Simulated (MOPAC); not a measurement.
**Frequency calculation, with input and output: BSiH₂F₃ (part 1 of 2)**

The run: frequency calculation of BSiH₂F₃. Method and program: PM7, closed shell, dispersion built in (MOPAC 23.2.5).

The geometry was optimised with PM7.

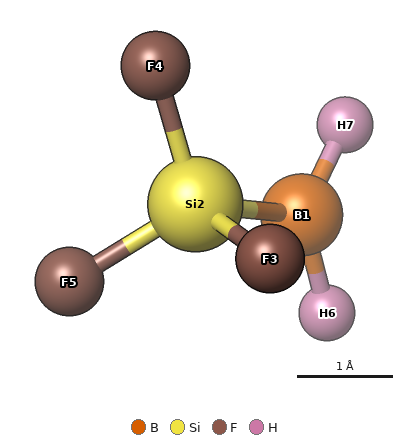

The structure as given in the input (ball-and-stick view, seen at a tilt; atoms are numbered from 1 in the order of the input). Bond lengths as drawn: B–H 1.18 Å, B–Si 2.00 Å and F–Si 1.56 Å.

### The input (mol.mop)
```
PM7 FORCE THERMO(200,600,200) AUX(PRECISION=6) T=10M THREADS=1

B[Si](F)(F)F
B      0.233603 1    -1.153851 1     0.337710 1
Si    -0.148738 1     0.726609 1    -0.228561 1
F      1.168810 1     1.430371 1    -0.688352 1
F     -1.156522 1     0.829026 1    -1.419212 1
F     -0.764115 1     1.563194 1     0.939431 1
H      0.841927 1    -1.404566 1     1.320656 1
H     -0.115806 1    -2.100520 1    -0.278530 1
```

Machine: 1 thread of Arm Neoverse N1, 54 GiB of memory available, shared host.

Command:
```bash
mopac mol.mop
```

### The program's output
```
MOPAC v23.2.5
PM7 CALCULATION RESULTS

 *  PM7        - The PM7 Hamiltonian to be used
 *  FORCE      - FORCE CALCULATION SPECIFIED
 *  THREADS=1  - MULTI-THREADING NOT USED
 *  AUX        - OUTPUT AUXILIARY INFORMATION
 *  THERMO     - THERMODYNAMIC QUANTITIES TO BE CALCULATED
PM7 FORCE THERMO(200,600,200) AUX(PRECISION=6) T=10M THREADS=1

 B[Si](F)(F)F
   ATOM   CHEMICAL          X               Y               Z
  NUMBER   SYMBOL      (ANGSTROMS)     (ANGSTROMS)     (ANGSTROMS)

     1       B          0.23360300  *  -1.15385100  *   0.33771000  *
     2      Si         -0.14873800  *   0.72660900  *  -0.22856100  *
     3       F          1.16881000  *   1.43037100  *  -0.68835200  *
     4       F         -1.15652200  *   0.82902600  *  -1.41921200  *
     5       F         -0.76411500  *   1.56319400  *   0.93943100  *
     6       H          0.84192700  *  -1.40456600  *   1.32065600  *
     7       H         -0.11580600  *  -2.10052000  *  -0.27853000  *

          CARTESIAN COORDINATES

    NO.       ATOM           X           Y           Z

     1         B          0.2336     -1.1539      0.3377
     2        Si         -0.1487      0.7266     -0.2286
     3         F          1.1688      1.4304     -0.6884
     4         F         -1.1565      0.8290     -1.4192
     5         F         -0.7641      1.5632      0.9394
     6         H          0.8419     -1.4046      1.3207
     7         H         -0.1158     -2.1005     -0.2785

           Empirical Formula: H2 B Si F3  =     7 atoms

      MOLECULAR POINT GROUP   :   C1

      RHF CALCULATION, NO. OF DOUBLY OCCUPIED LEVELS = 15

          HEAT OF FORMATION =    -262.319805 KCALS/MOLE

          CARTESIAN COORDINATE DERIVATIVES

   NUMBER  ATOM         X            Y            Z

     1       B      0.009396    -0.011549     0.017821
     2      Si     -0.015362    -0.006246     0.013904
     3       F      0.010020     0.019105     0.011690
     4       F     -0.005193     0.012493    -0.022469
     5       F      0.007498    -0.022672    -0.001882
     6       H     -0.014874     0.007138    -0.002903
     7       H      0.008515     0.001728    -0.016163

 DIPOLE           X         Y         Z       TOTAL
 POINT-CHG.    -5.139    -0.018     0.008     5.139
 HYBRID         2.252     0.024    -0.027     2.252
 SUM           -2.887     0.007    -0.019     2.887

          GRADIENT NORM =   0.05907

          MOLECULAR WEIGHT =   97.91

          ROTATIONAL CONSTANTS IN CM(-1)

          A =    0.13840296   B =    0.12296531   C =    0.12263460

           PRINCIPAL MOMENTS OF INERTIA IN UNITS OF 10**(-40)*GRAM-CM**2

          A =      202.2554   B =      227.6476   C =      228.2615

          ORIENTATION OF MOLECULE IN FORCE CALCULATION

    NO.       ATOM         X         Y         Z

     1          B      -2.0629   -0.0050    0.0032
     2         Si      -0.0622   -0.0050    0.0032
     3          F       0.4776    1.4617    0.0032
     4          F       0.5637   -0.7182    1.2455
     5          F       0.5111   -0.7335   -1.2551
     6          H      -2.6930    0.3449   -0.9347
     7          H      -2.7115   -0.3412    0.9329

    FIRST DERIVATIVES WILL BE USED IN THE CALCULATION OF SECOND DERIVATIVES

          ESTIMATED TIME TO COMPLETE CALCULATION =        0.00 SECONDS

    FOR POINT-GROUP C1   THERE ARE   1 UNIQUE SYMMETRY FUNCTIONS.

 STEP:   1 TIME =     0.01 SECS, INTEGRAL =      0.01 TIME LEFT:    599.99
 STEP:   2 TIME =     0.01 SECS, INTEGRAL =      0.02 TIME LEFT:    599.98
 STEP:   3 TIME =     0.01 SECS, INTEGRAL =      0.02 TIME LEFT:    599.98
 STEP:   4 TIME =     0.00 SECS, INTEGRAL =      0.02 TIME LEFT:    599.98
 STEP:   5 TIME =     0.01 SECS, INTEGRAL =      0.03 TIME LEFT:    599.97
 STEP:   6 TIME =     0.01 SECS, INTEGRAL =      0.04 TIME LEFT:    599.96
 STEP:   7 TIME =     0.01 SECS, INTEGRAL =      0.05 TIME LEFT:    599.95
 STEP:   8 TIME =     0.01 SECS, INTEGRAL =      0.05 TIME LEFT:    599.95
 STEP:   9 TIME =     0.01 SECS, INTEGRAL =      0.06 TIME LEFT:    599.94
 STEP:  10 TIME =     0.01 SECS, INTEGRAL =      0.07 TIME LEFT:    599.93
 STEP:  11 TIME =     0.01 SECS, INTEGRAL =      0.08 TIME LEFT:    599.92
 STEP:  12 TIME =     0.01 SECS, INTEGRAL =      0.09 TIME LEFT:    599.91
 STEP:  13 TIME =     0.01 SECS, INTEGRAL =      0.09 TIME LEFT:    599.91
 STEP:  14 TIME =     0.01 SECS, INTEGRAL =      0.10 TIME LEFT:    599.90
 STEP:  15 TIME =     0.01 SECS, INTEGRAL =      0.11 TIME LEFT:    599.89
 STEP:  16 TIME =     0.01 SECS, INTEGRAL =      0.12 TIME LEFT:    599.88
 STEP:  17 TIME =     0.01 SECS, INTEGRAL =      0.12 TIME LEFT:    599.88
 STEP:  18 TIME =     0.01 SECS, INTEGRAL =      0.13 TIME LEFT:    599.87
 STEP:  19 TIME =     0.01 SECS, INTEGRAL =      0.14 TIME LEFT:    599.86
 STEP:  20 TIME =     0.00 SECS, INTEGRAL =      0.14 TIME LEFT:    599.86
 STEP:  21 TIME =     0.01 SECS, INTEGRAL =      0.15 TIME LEFT:    599.85

(To convert to Hartree/Bohr^2, multiply by (10^(-21) x N x a0^2)/(4.184 x 627.51) =  0.0642)

           FORCE MATRIX IN MILLIDYNES/ANGSTROM

                  B  1      Si  2       F  3       F  4       F  5       H  6
 ------------------------------------------------------------------------------
     B    1   7.158808
    Si    2   1.832308  11.841454
     F    3   0.200146   5.304303   5.701402
     F    4   0.212629   5.266620   0.316106   5.689625
     F    5   0.204476   5.291807   0.305478   0.321306   5.697721
     H    6   3.528132   0.253957   0.022159   0.019074   0.023849   3.768171
     H    7   3.534659   0.255264   0.023739   0.027270   0.023945   0.232264

                  H  7
 ------------------
     H    7   3.773369

          HEAT OF FORMATION =    -262.319805 KCALS/MOLE

          ZERO POINT ENERGY      17.216 KCAL/MOL

           NORMAL COORDINATE ANALYSIS (Total motion = 1 Angstrom)

   Root No.       1         2         3         4         5         6         7         8

                 1 A       2 A       3 A       4 A       5 A       6 A       7 A       8 A

                  75.2     174.4     181.9     251.9     252.8     307.3     593.2     594.8

           1    0.0002   -0.0047   -0.0015   -0.0011    0.0014    0.1476    0.0061    0.0061
           2    0.0251   -0.1343    0.0418    0.0317   -0.0104   -0.0029   -0.0236   -0.1135
           3    0.0253    0.0447    0.1167    0.0013    0.0343    0.0021    0.0943   -0.0325
           4    0.0001   -0.0011   -0.0004    0.0002   -0.0001    0.1252   -0.0018   -0.0020
           5   -0.0060    0.0397   -0.0160   -0.1219    0.0220    0.0034    0.0032    0.0086
           6   -0.0051   -0.0089   -0.0330   -0.0217   -0.1057   -0.0023   -0.0110    0.0022
           7   -0.0219    0.1160   -0.0322    0.0101    0.0078   -0.0954    0.0044    0.0091
           8    0.0021   -0.0055   -0.0036   -0.1291    0.0198    0.0901    0.0044    0.0073
           9   -0.0011   -0.0215   -0.0418    0.0464    0.1847   -0.0015    0.0048   -0.0005
          10   -0.0092   -0.0921   -0.0718    0.0029   -0.0159   -0.0954   -0.0170   -0.0036
          11   -0.0223    0.0077   -0.0192    0.1698    0.1030   -0.0481    0.0106    0.0002
          12   -0.0099    0.0198    0.0022    0.1454   -0.0541    0.0844   -0.0165   -0.0055
          13    0.0308   -0.0190    0.1056   -0.0126    0.0074   -0.0956    0.0108   -0.0072
          14    0.0100    0.0412    0.0138    0.1068   -0.1461   -0.0448   -0.0087    0.0019
          15   -0.0004   -0.0183    0.0001   -0.1624   -0.0078   -0.0810   -0.0079    0.0075
          16   -0.0184   -0.1035   -0.1064    0.0318   -0.1485    0.1592    0.3958    0.0478
          17   -0.3644   -0.3313    0.2745    0.0845   -0.0606   -0.0016    0.0189    0.3994
          18   -0.1073    0.0393    0.2759   -0.0017    0.1193   -0.0038   -0.1665    0.1292
          19    0.0199    0.0905    0.1022   -0.0312    0.1487    0.1666   -0.3749   -0.0240
          20    0.4552   -0.1530   -0.1085    0.1922   -0.0021   -0.0097    0.0257    0.3999
          21    0.1950    0.1058    0.1365    0.0377    0.1432    0.0116   -0.1680    0.1313

   Root No.       9        10        11        12        13        14        15

                 9 A      10 A      11 A      12 A      13 A      14 A      15 A

                 633.4     862.3     951.4     954.5     970.5    2603.0    2636.4

           1    0.2172   -0.1008    0.0040   -0.0029   -0.0826   -0.0465    0.0021
           2    0.0070   -0.0004    0.0069   -0.0043    0.0010    0.0012    0.0244
           3   -0.0030    0.0004   -0.0188   -0.0026   -0.0008   -0.0023   -0.0664
           4   -0.0580    0.1723    0.0124   -0.0085    0.0047   -0.0006    0.0000
           5   -0.0012    0.0073   -0.0989    0.2815   -0.0030    0.0000    0.0001
           6    0.0010   -0.0056    0.2434    0.1152    0.0021   -0.0000   -0.0003
           7   -0.0192   -0.0600    0.0340   -0.1029    0.0019    0.0001   -0.0000
           8   -0.0654   -0.1449    0.0921   -0.2728    0.0026    0.0001   -0.0000
           9   -0.0009    0.0007   -0.0037   -0.0015    0.0000    0.0000   -0.0000
          10   -0.0244   -0.0622   -0.1095    0.0186   -0.0006    0.0001    0.0000
          11    0.0322    0.0648    0.1243   -0.0236    0.0018   -0.0000   -0.0000
          12   -0.0554   -0.1134   -0.2175    0.0344   -0.0031    0.0001   -0.0000
          13   -0.0215   -0.0610    0.0593    0.0951    0.0009    0.0001   -0.0000
          14    0.0340    0.0691   -0.0728   -0.1201    0.0000   -0.0000    0.0000
          15    0.0562    0.1211   -0.1317   -0.2031    0.0001   -0.0001   -0.0000
          16    0.2295   -0.1276   -0.1245    0.0283    0.3574    0.2589    0.2483
          17   -0.0173   -0.0045   -0.0209    0.0392    0.0916   -0.1455   -0.1311
          18   -0.0226    0.0232    0.0642   -0.0069   -0.2568    0.3902    0.3511
          19    0.2832   -0.1395    0.0402    0.0352    0.3564    0.2503   -0.2712
          20   -0.0384    0.0147   -0.0067    0.0151   -0.1007    0.1323   -0.1344
          21    0.0308   -0.0278    0.0085    0.0312    0.2629   -0.3651    0.3715

           MASS-WEIGHTED COORDINATE ANALYSIS (NORMAL COORDINATES)

   Root No.       1         2         3         4         5         6         7         8

                 1 A       2 A       3 A       4 A       5 A       6 A       7 A       8 A

                  75.2     174.4     181.9     251.9     252.8     307.3     593.2     594.8

           1    0.0010   -0.0161   -0.0057   -0.0023    0.0035    0.3673    0.0287    0.0277
           2    0.1228   -0.4630    0.1554    0.0656   -0.0258   -0.0073   -0.1120   -0.5184
           3    0.1239    0.1540    0.4338    0.0027    0.0852    0.0052    0.4465   -0.1484
           4    0.0005   -0.0061   -0.0022    0.0006   -0.0002    0.5023   -0.0141   -0.0147
           5   -0.0475    0.2205   -0.0959   -0.4071    0.0880    0.0136    0.0244    0.0631
           6   -0.0405   -0.0492   -0.1977   -0.0724   -0.4234   -0.0094   -0.0838    0.0160
           7   -0.1423    0.5303   -0.1584    0.0276    0.0256   -0.3147    0.0275    0.0549
           8    0.0139   -0.0251   -0.0179   -0.3545    0.0651    0.2972    0.0276    0.0443
           9   -0.0073   -0.0981   -0.2059    0.1273    0.6083   -0.0050    0.0299   -0.0033
          10   -0.0597   -0.4208   -0.3537    0.0080   -0.0525   -0.3147   -0.1065   -0.0218
          11   -0.1448    0.0352   -0.0944    0.4664    0.3395   -0.1585    0.0667    0.0015
          12   -0.0645    0.0903    0.0108    0.3993   -0.1782    0.2783   -0.1038   -0.0330
          13    0.2001   -0.0867    0.5202   -0.0347    0.0245   -0.3154    0.0675   -0.0437
          14    0.0649    0.1885    0.0682    0.2933   -0.4812   -0.1478   -0.0544    0.0117
          15   -0.0027   -0.0837    0.0004   -0.4459   -0.0256   -0.2671   -0.0496    0.0451
          16   -0.0274   -0.1090   -0.1207    0.0201   -0.1126    0.1210    0.5723    0.0666
          17   -0.5448   -0.3487    0.3115    0.0534   -0.0460   -0.0012    0.0273    0.5572
          18   -0.1604    0.0414    0.3131   -0.0011    0.0905   -0.0029   -0.2408    0.1803
          19    0.0298    0.0953    0.1159   -0.0198    0.1128    0.1266   -0.5421   -0.0334
          20    0.6805   -0.1610   -0.1231    0.1216   -0.0016   -0.0074    0.0372    0.5579
          21    0.2915    0.1114    0.1549    0.0238    0.1087    0.0088   -0.2429    0.1831

   Root No.       9        10        11        12        13        14        15

                 9 A      10 A      11 A      12 A      13 A      14 A      15 A

                 633.4     862.3     951.4     954.5     970.5    2603.0    2636.4
```

Time and hardware: the MOPAC run behind this (7 atoms in its input) took 0.2 s of wall time on one thread of Arm Neoverse N1. The machine was shared, so the time is rough.
